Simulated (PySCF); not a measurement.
## Run report: C4H4F2Ge, excited-state calculation

System: C4H4F2Ge, SMILES FC1=[CH][GeH2][CH]=C1F.
Method: TDDFT wB97X/def2-SVPD, vertical, gas phase, core orbitals frozen in the response (PySCF 2.14.0).

Some settings of this run were made unusual or wrong on purpose. The geometry comes from this level: GFN2-xTB.

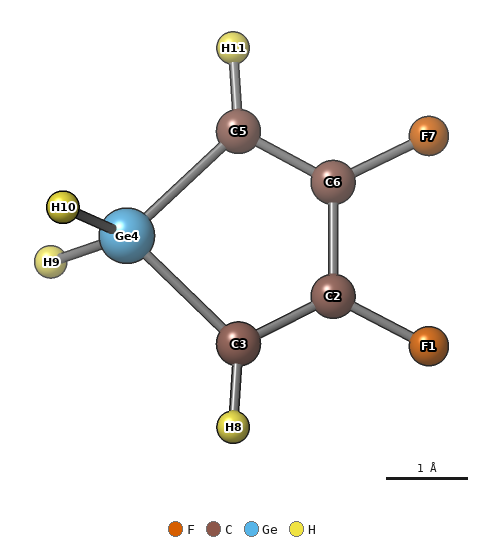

Fig. 1: The input geometry (ball-and-stick view, seen at a tilt; atoms are numbered from 1 in the order of the input). Sticks mark near contacts. Bond lengths as drawn: C–C 1.33 to 1.47 Å, C–F 1.34 Å, C–Ge 1.95 Å, C–H 1.07 Å and Ge–H 1.50 Å.

Input:
```
{"job": {"kind": "uv", "xc": "wB97X", "basis": "def2-SVPD", "nstates": 3, "ntriplets": 5, "tda": false, "scf": {"conv": 1e-15, "max_cycle": 83}}, "charge": 0, "multiplicity": 1}
F      2.524127    -0.745285     0.185810
C      1.223033    -0.438338     0.107834
C      0.237147    -1.312102     0.316429
Ge    -1.434686    -0.346451     0.076131
C     -0.420710     1.268454    -0.308776
C      0.870504     0.944529    -0.226734
F      1.873073     1.808009    -0.432491
H      0.430270    -2.339819     0.565632
H     -2.269551    -0.835978    -1.064899
H     -2.283944    -0.265242     1.305057
H     -0.743838     2.264895    -0.549957
```

The first line tells a small driver script what to run in PySCF; the rest is the geometry in Å.

Run as:
```bash
OMP_NUM_THREADS=1 python <driver script> task.json out
```

Log:
```
final grid: 102568 points
cycle   1  E = -2430.8038690161  dE =  7.279e-01  |g| = 7.678e-01  |ddm| = 5.482e+00
cycle   2  E = -2430.8132931782  dE = -9.424e-03  |g| = 8.104e-01  |ddm| = 1.888e+00
cycle   3  E = -2430.9148895997  dE = -1.016e-01  |g| = 6.350e-02  |ddm| = 1.108e+00
cycle   4  E = -2430.9157295275  dE = -8.399e-04  |g| = 3.639e-02  |ddm| = 1.725e-01
cycle   5  E = -2430.9159403191  dE = -2.108e-04  |g| = 8.357e-03  |ddm| = 5.988e-02
cycle   6  E = -2430.9159567506  dE = -1.643e-05  |g| = 1.707e-03  |ddm| = 2.797e-02
cycle   7  E = -2430.9159578455  dE = -1.095e-06  |g| = 1.226e-03  |ddm| = 4.627e-03
cycle   8  E = -2430.9159582976  dE = -4.521e-07  |g| = 2.033e-04  |ddm| = 4.153e-03
cycle   9  E = -2430.9159583186  dE = -2.096e-08  |g| = 7.924e-05  |ddm| = 9.170e-04
cycle  10  E = -2430.9159583215  dE = -2.953e-09  |g| = 1.204e-05  |ddm| = 3.000e-04
cycle  11  E = -2430.9159583217  dE = -1.387e-10  |g| = 2.871e-06  |ddm| = 5.840e-05
cycle  12  E = -2430.9159583217  dE = -1.228e-11  |g| = 1.414e-06  |ddm| = 1.242e-05
cycle  13  E = -2430.9159583217  dE =  5.002e-12  |g| = 7.366e-07  |ddm| = 4.550e-06
cycle  14  E = -2430.9159583217  dE = -6.821e-12  |g| = 1.704e-07  |ddm| = 2.116e-06
cycle  15  E = -2430.9159583217  dE =  3.638e-12  |g| = 6.089e-08  |ddm| = 5.544e-07
cycle  16  E = -2430.9159583217  dE = -4.547e-12  |g| = 2.320e-08  |ddm| = 1.955e-07
cycle  17  E = -2430.9159583217  dE = -1.364e-12  |g| = 1.120e-08  |ddm| = 6.217e-08
cycle  18  E = -2430.9159583217  dE =  1.819e-12  |g| = 7.702e-09  |ddm| = 1.408e-08
cycle  19  E = -2430.9159583217  dE = -9.095e-13  |g| = 6.258e-09  |ddm| = 1.284e-08
cycle  20  E = -2430.9159583217  dE =  3.183e-12  |g| = 5.556e-09  |ddm| = 7.577e-09
cycle  21  E = -2430.9159583217  dE = -4.547e-13  |g| = 6.327e-09  |ddm| = 7.480e-09
cycle  22  E = -2430.9159583217  dE =  5.002e-12  |g| = 5.261e-09  |ddm| = 7.692e-09
cycle  23  E = -2430.9159583217  dE = -7.276e-12  |g| = 3.569e-09  |ddm| = 3.189e-09
cycle  24  E = -2430.9159583217  dE =  9.095e-13  |g| = 6.011e-09  |ddm| = 1.093e-08
cycle  25  E = -2430.9159583217  dE =  6.366e-12  |g| = 3.318e-09  |ddm| = 4.491e-09
cycle  26  E = -2430.9159583217  dE = -5.457e-12  |g| = 2.095e-09  |ddm| = 2.224e-09
cycle  27  E = -2430.9159583217  dE = -2.728e-12  |g| = 1.464e-09  |ddm| = 1.549e-09
cycle  28  E = -2430.9159583217  dE =  1.364e-12  |g| = 1.101e-09  |ddm| = 1.422e-09
cycle  29  E = -2430.9159583217  dE =  9.095e-13  |g| = 1.034e-09  |ddm| = 1.129e-09
cycle  30  E = -2430.9159583217  dE = -4.547e-13  |g| = 1.256e-09  |ddm| = 1.131e-09
cycle  31  E = -2430.9159583217  dE = -2.728e-12  |g| = 1.337e-09  |ddm| = 1.175e-09
cycle  32  E = -2430.9159583217  dE = -2.274e-12  |g| = 1.246e-09  |ddm| = 1.073e-09
cycle  33  E = -2430.9159583217  dE =  3.183e-12  |g| = 5.400e-10  |ddm| = 1.221e-09
cycle  34  E = -2430.9159583217  dE = -5.457e-12  |g| = 3.940e-10  |ddm| = 6.383e-10
cycle  35  E = -2430.9159583217  dE =  2.274e-12  |g| = 4.266e-10  |ddm| = 4.143e-10
cycle  36  E = -2430.9159583217  dE =  1.819e-12  |g| = 4.337e-10  |ddm| = 3.254e-10
cycle  37  E = -2430.9159583217  dE =  3.183e-12  |g| = 4.017e-10  |ddm| = 2.779e-10
cycle  38  E = -2430.9159583217  dE = -3.638e-12  |g| = 3.278e-10  |ddm| = 2.505e-10
cycle  39  E = -2430.9159583217  dE =  0.000e+00  |g| = 2.284e-10  |ddm| = 2.683e-10
converged SCF energy = -2430.9159583217

Static polarisability (au): isotropic 72.216, principal 53.214 73.543 89.890

Singlet excitations
state   eV       nm        f      main configurations
  1   4.8497    255.7   0.06686   H->L 0.97
  2   6.4201    193.1   0.00000   H-2->L 0.97
  3   6.8020    182.3   0.00000   H->L+3 0.86

Triplet excitations (Tamm-Dancoff, eV): 3.0065 4.8630 6.0359 6.7334 6.7746
```

What the run reported:

| quantity | value |
| --- | --- |
| outcome | converged |
| total energy | −2430.915958 hartree |
| HOMO | −9.41 eV |
| LUMO | 0.47 eV |
| dipole moment | 2.66 D |
| mean polarisability | 72.22 a.u. |
| lowest singlet excitation | 4.85 eV |
| hardware | 1 CPU thread, shared host |
| wall time | 96 s |
| peak memory | 0.89 GiB |

What went wrong:

Some settings of this run were drawn to be unusual or wrong. It converged; results that depend on the unusual settings are not reference values. Spin–orbit coupling is left out, which matters for the heavy atoms.

Hardware: one thread of Arm Neoverse N1. The machine was shared with other jobs.
